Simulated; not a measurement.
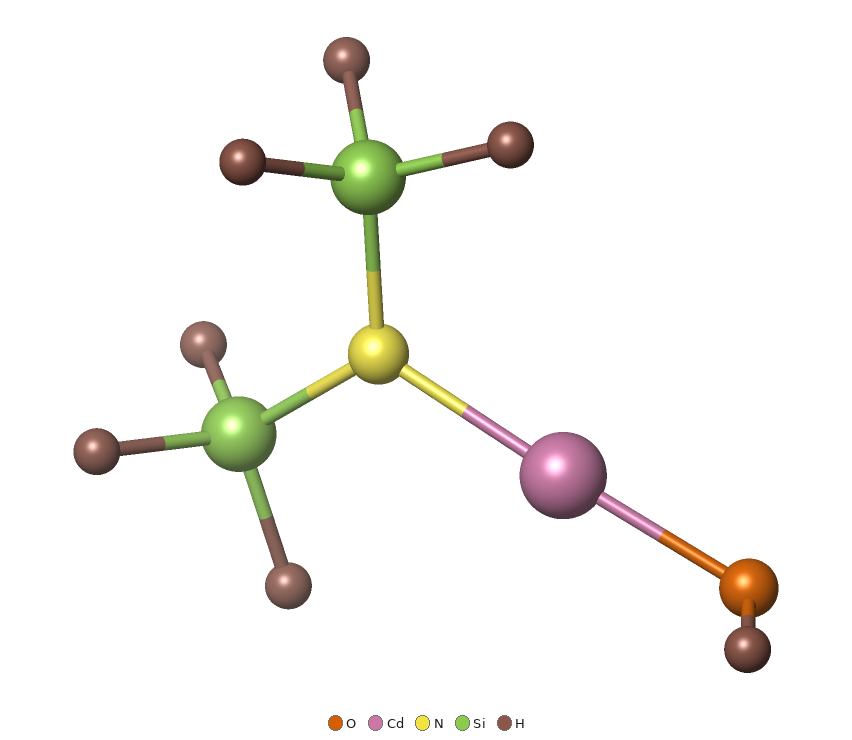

Starting geometry of the run.

Input file:

```yaml
crystal:
  periodic: [false, false, false]
  atoms:
    - {symbol: O, position_ang: [0.091663, 3.627788, 0.978160]}
    - {symbol: Cd, position_ang: [0.027040, 1.744651, 0.448788]}
    - {symbol: N, position_ang: [0.050276, -0.215904, 0.002822]}
    - {symbol: Si, position_ang: [-1.087571, -1.237525, 0.790205]}
    - {symbol: Si, position_ang: [1.185709, -0.765513, -1.166408]}
    - {symbol: H, position_ang: [-0.482173, 4.182934, 0.445356]}
    - {symbol: H, position_ang: [-2.038822, -1.870969, -0.167939]}
    - {symbol: H, position_ang: [-0.423758, -2.337039, 1.546972]}
    - {symbol: H, position_ang: [-1.881504, -0.420017, 1.753201]}
    - {symbol: H, position_ang: [2.091531, -1.814751, -0.617901]}
    - {symbol: H, position_ang: [0.523820, -1.338904, -2.373594]}
    - {symbol: H, position_ang: [2.020790, 0.390251, -1.605563]}
basis:
  gaussian: {orbitals: def2-SVP}
hamiltonian: {xc: {name: PBE}}
md: {timestep: 0.5 fs, n_steps: 30, ensemble: nve, temperature: 500, initial_velocities: maxwell_boltzmann, seed: 530}
```

It was started with:

```sh
dft run in.yaml --threads 4 --pin off --events-out ev --progress --plain --max-ram 11315MiB
```

What the program printed (its end):

```
mean field -23950.72152964 eV, -880.1727818320 hartree, gradient 8.4e-6 eV, S^2 0.000000; 1 other end points of the search recorded, 0 dependent functions left out
the calculation of the forces begins
reference -23950.72158209 eV, -880.1727837596 hartree; 35, 35 occupied and 95, 95 virtual orbitals, 1421 factors
md step    30: t =    15.00 fs  T =   376.4 K  F+E_penalty+E_count = -23950.72152964 eV  E_kin = 0.486553 eV  conserved = -23950.23497631 eV  (29 SCF iters)
Total energy: -23950.72158209 eV, -880.1727837596 hartree
Atom 0 at    -0.025850     3.629219     1.069895 Å, force    -0.149127     0.630773    -1.101446 eV/Å
Atom 1 at     0.059063     1.762645     0.423202 Å, force    -0.261983    -0.132870     0.325463 eV/Å
Atom 2 at    -0.004305    -0.214899     0.037347 Å, force     0.510129    -0.766634    -0.663924 eV/Å
Atom 3 at    -1.161612    -1.313691     0.864376 Å, force     0.733206     0.673156    -1.446287 eV/Å
Atom 4 at     1.212584    -0.752153    -1.205534 Å, force    -1.058527     0.029752     1.372865 eV/Å
Atom 5 at    -0.252297     4.157928     0.248240 Å, force     0.217560    -0.383640     0.976031 eV/Å
Atom 6 at    -2.086456    -1.870141    -0.201279 Å, force    -0.235134     0.076892     0.290754 eV/Å
Atom 7 at    -0.508978    -2.500199     1.456006 Å, force     0.329230    -0.379464     0.303329 eV/Å
Atom 8 at    -1.820834    -0.537104     1.938695 Å, force    -0.377985     0.163992     0.234052 eV/Å
Atom 9 at     1.978196    -1.873717    -0.611486 Å, force     0.262630    -0.471989     0.043985 eV/Å
Atom 10 at     0.674523    -1.225920    -2.526268 Å, force    -0.129457     0.126319    -0.090669 eV/Å
Atom 11 at     2.192302     0.347148    -1.382181 Å, force     0.159458     0.433712    -0.244153 eV/Å
Dipole moment:    -0.055143     0.108171    -0.289662 e Å
```

The run converged.

Run time: the calculation behind this (12 atoms in its input) took 26 s of wall time on 4 threads of Intel Xeon 6975P-C. The host was shared, so the time is rough. The program was a development build.
